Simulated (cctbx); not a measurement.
# Bonding in the diffraction of CsI

CsI (space group Fm3̄m, No. 225); a = 7.855 Å. Static structure factors of the conventional cell, from a density by PBE in GPAW (a 450 eV cutoff and 4 × 4 × 4 k-points), are set against those of free spherical atoms at the same places. The geometry is the one relaxed with PBE. The right panel gives the relative changes of the structure factors for X-rays and for electrons, without the weakest reflections.

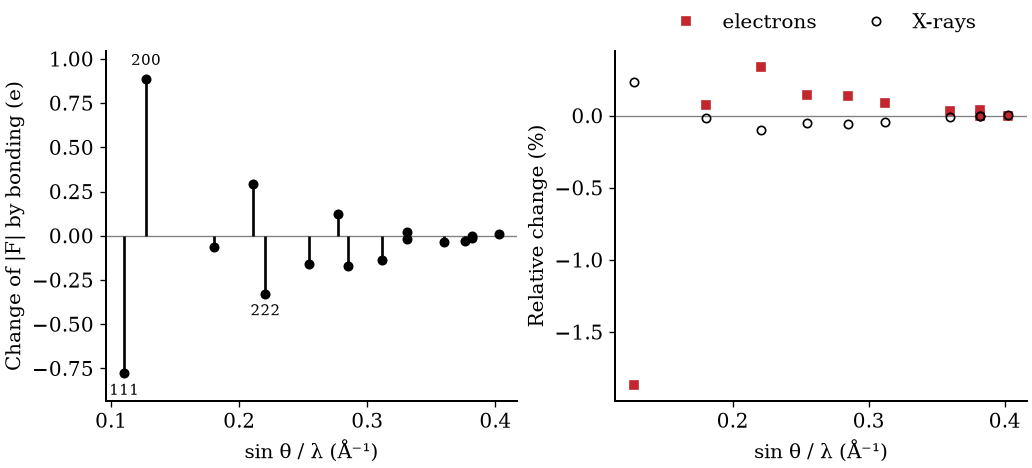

Among the reflections shown the largest change is on 200: |F| goes from 384.63 to 385.52 e, a change of +0.2 %. Past 0.25 Å⁻¹ no reflection shown changes by more than 0.18 e. The outer electrons, which bonding moves, are spread out in space, so they scatter to low angles; the compact cores rule the rest. Electrons feel the nuclei and the electrons together, and at low angles the two nearly cancel, so the same change of density weighs more: for electrons the structure factor of 200 changes by −1.9 %, for X-rays by 0.2 %.

| reflection | d (Å) | free atoms (e) | crystal (e) | change (e) |
| --- | --- | --- | --- | --- |
| 111 | 4.535 | 6.01 | 5.23 | −0.778 |
| 200 | 3.928 | 384.63 | 385.52 | 0.889 |
| 220 | 2.777 | 355.73 | 355.67 | −0.063 |
| 311 | 2.369 | 6.06 | 6.35 | 0.295 |
| 222 | 2.268 | 334.64 | 334.31 | −0.328 |
| 400 | 1.964 | 318.23 | 318.06 | −0.161 |
| 331 | 1.802 | 5.21 | 5.33 | 0.125 |
| 420 | 1.756 | 304.86 | 304.69 | −0.171 |

CsI normally takes another structure (Pm3̄m).

Unless a measurement is named, the values are calculated.

Measured cost of this study's runs, whether or not they are used above (CsI), on shared hosts:

| program | run | level | atoms | k-mesh | cutoff | hardware | wall time |
| --- | --- | --- | --- | --- | --- | --- | --- |
| GPAW | SCF and density | PBE | 2 | 4×4×4 | 450 eV | 4 MPI ranks of Arm Neoverse V1 | 5.5 s |
| cctbx | structure factors | – | – | – | – | 1 thread of Arm Neoverse V1 | 0.36 s |

Each time is that of one step. Some steps read the files of earlier runs, which need not all be listed here.
